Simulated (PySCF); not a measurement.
```xyz
17

C    -2.6053    1.7814   -0.3710
C    -1.8554    0.6841   -0.2143
C    -1.9937   -0.2524    0.9468
Ge   -0.5070    0.2645   -1.5548
C     1.1797    0.0739   -0.6785
C     2.2424   -0.0524   -0.0833
Si    3.8380   -0.2439    0.7977
H    -2.4827    2.4589   -1.2216
H    -3.3799    2.0485    0.3588
H    -2.7744    0.0816    1.6476
H    -1.0430   -0.3355    1.4994
H    -2.2478   -1.2716    0.6098
H    -0.8041   -1.0790   -2.2464
H    -0.4105    1.3933   -2.5921
H     3.6557    0.0822    2.2423
H     4.3171   -1.6511    0.6681
H     4.8510    0.6790    0.2075
```

Geometry: PBE0-D3(BJ)/def2-SVP.

Method: B3LYP/def2-SVPD, SCF density, gas phase in PySCF.

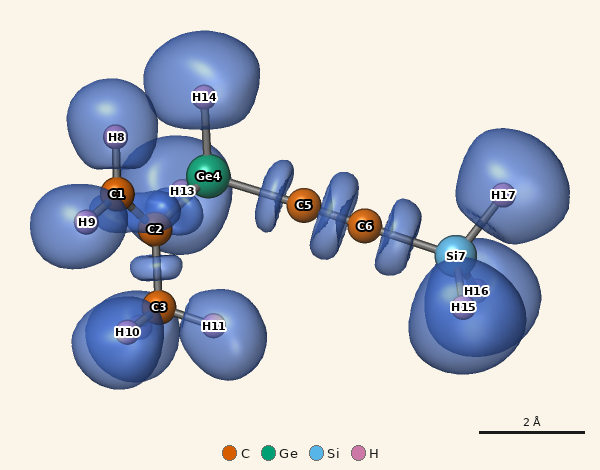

C5H10GeSi. Isosurface of the ELF at 0.8 (blue), seen at a tilt. Core shells and regions of very low density are left out.

**What do the ELF domains correspond to?**

At this value the surface marks out three regions between bonded C–C atoms (shared pairs), one region between bonded C–Si atoms (shared pairs), ten regions around hydrogen nuclei and two lobes of the valence shell of C pointing towards Ge (polar bonds).

Values along some short contacts:
C–C (1.22 Å): the ELF peaks at about 0.85 between the atoms: a short, multiple covalent bond. C–Si (1.83 Å): the ELF peaks at about 0.95 between the atoms (a covalent bond).

Timing: the TDDFT B3LYP/def2-SVPD run behind this (17 atoms in its input) took 11 min (wall time) on one thread of Arm Neoverse N1, with a peak memory of 1.2 GiB. The host was shared with other jobs, which can slow a run.
